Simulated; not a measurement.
CH7GaO4

Input

```
crystal:
  periodic: [false, false, false]
  atoms:
    - {symbol: C, position_ang: [-1.403265, 1.824251, 1.600633]}
    - {symbol: Ga, position_ang: [-1.214706, -0.605512, -0.239405]}
    - {symbol: O, position_ang: [-0.492991, 0.950973, 0.943263]}
    - {symbol: O, position_ang: [-0.856142, -2.164443, 0.557126]}
    - {symbol: O, position_ang: [-0.083833, 0.155760, -1.445726]}
    - {symbol: O, position_ang: [-2.939236, -0.126249, -0.375821]}
    - {symbol: H, position_ang: [-0.918128, 2.789448, 1.806725]}
    - {symbol: H, position_ang: [-1.669996, 1.354033, 2.555761]}
    - {symbol: H, position_ang: [-2.318045, 1.962247, 1.004811]}
    - {symbol: H, position_ang: [-0.096104, 1.363258, 0.150162]}
    - {symbol: H, position_ang: [0.071104, -2.412823, 0.495963]}
    - {symbol: H, position_ang: [-0.435011, 0.223735, -2.337979]}
    - {symbol: H, position_ang: [-3.539667, -0.773535, 0.006032]}
basis:
  gaussian:
    orbitals: def2-SVPD
magnetization:
  spin_polarized: false
  initial_magnetization: 0
hamiltonian:
  xc: {name: PBE0}
output:
  forces: true
  orbitals: {seedname: orbitals}
```

Command:

```sh
dft run input.yaml --threads 2 --pin off --max-ram 6090MiB --events-out events.jsonl --progress --plain --runs-dir runs
```

Geometry: PBE0-D4/def2-SVP.

Level of theory: isolated molecule in a Gaussian basis; Kohn-Sham density functional theory, functional PBE0.

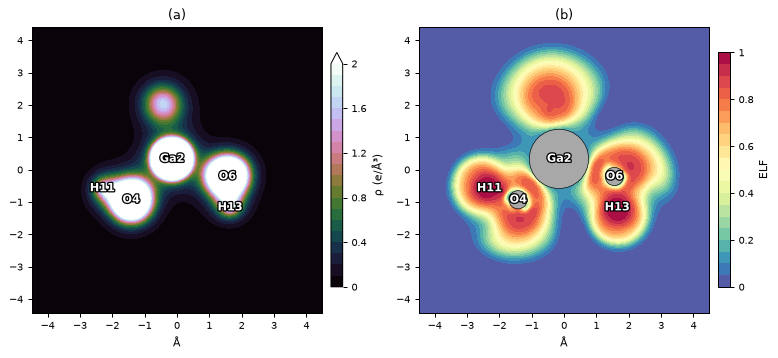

Figure 1. (a) electron density; (b) electron localisation function on the plane of atoms O4, Ga2 and O6. Grey discs cover the atomic cores in the ELF map.

What does the map show?

- The section cuts through Ga, O and H sites.
- Ga–O (1.79 Å): ρ at the midpoint is about 0.88 e/Å³; the ELF peaks at about 0.85 in the valence shell of O, 0.6 Å from its nucleus, and is about 0.25 at the midpoint.
- O–H (0.96 Å): ρ is about 3.7 e/Å³ halfway; the ELF climbs to about 1 towards the hydrogen, as it does in any bond to H: a covalent bond by its length.
- The ELF also peaks beside O4 and O6, away from the bonds: lone-pair regions.

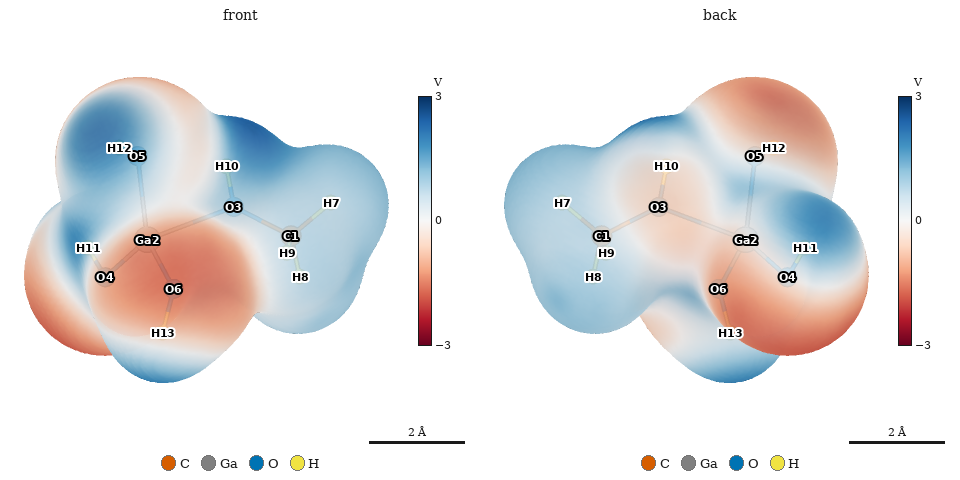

Figure 2. The electrostatic potential painted on the density surface at 0.002 e/bohr³, seen from the front and from behind; red is negative and blue positive.

Which sites attract a positive test charge, and which a negative one?

A positive charge is drawn to the negative regions and a negative charge to the positive ones. The most negative region (about −1.8 V) lies over O4, the most positive (about +2.3 V) over H10. O4 is a likely acceptor of a hydrogen bond.

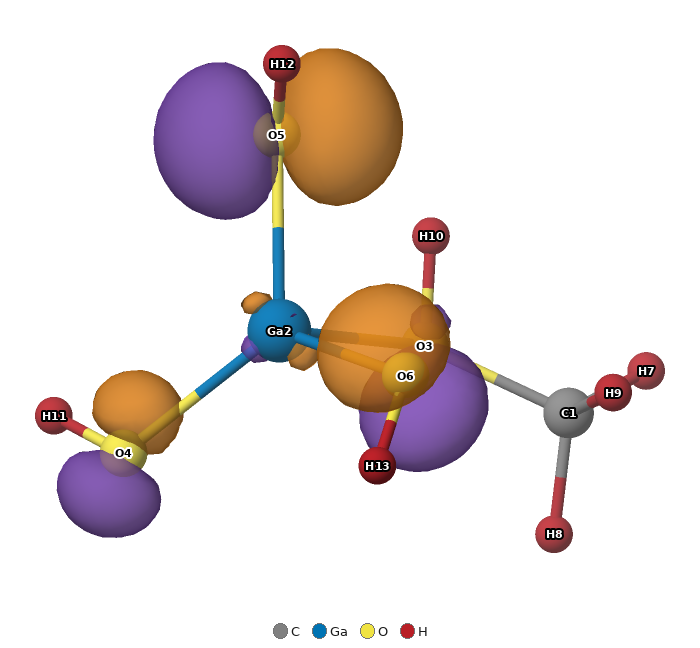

Figure 3. The HOMO−1 at ±0.2 Å⁻³ᐟ² (orange and purple are the two phases), seen at a tilt.

Describe this orbital and give its energy.

By Hirshfeld shares it lies mainly on O5 (about 45 %), O6 (about 25 %), O4 (about 10 %) and Ga2 (about 5 %); largely a combination of lone pairs on O5, O6 and O4. Its energy is −8.56 eV.

The run behind this (13 atoms in its input) took 11 s on 2 threads of Arm Neoverse V2. The host was shared, and the program was a development build.
